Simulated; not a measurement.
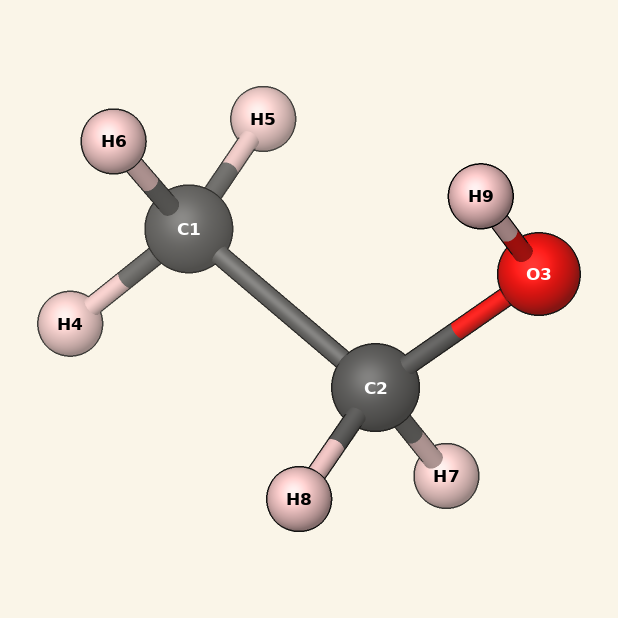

Figure made from data computed with an electronic-structure code.

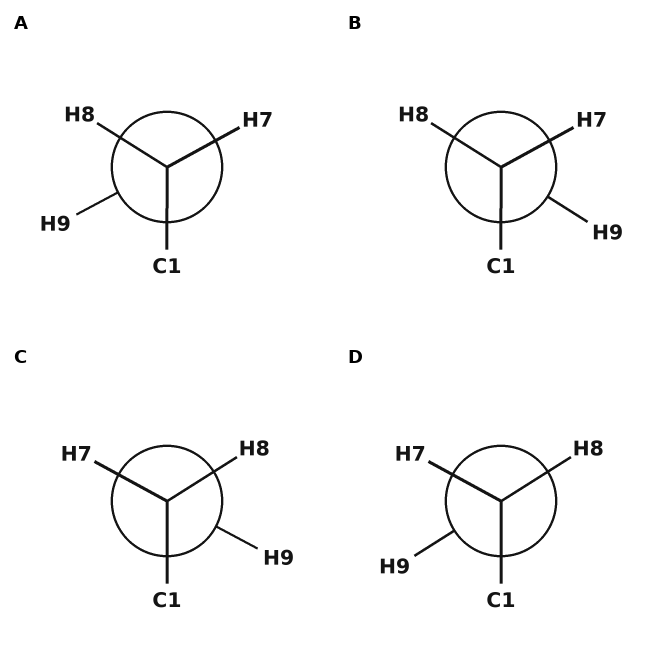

Distant atoms are faded towards the background colour. Bonds that would overlap in a projection are set slightly apart. Geometry: relaxed with PBE0-D4/def2-TZVP with one coordinate held away from its value at the minimum.

### Which Newman projection shows the view along C2–O3, with C2 in front?

A. The torsion angle C1–C2–O3–H9 is 62°, synclinal (gauche).

The run behind this (9 atoms in its input) took 14 s of wall time on 2 threads (processor not recorded). The program was a development build.
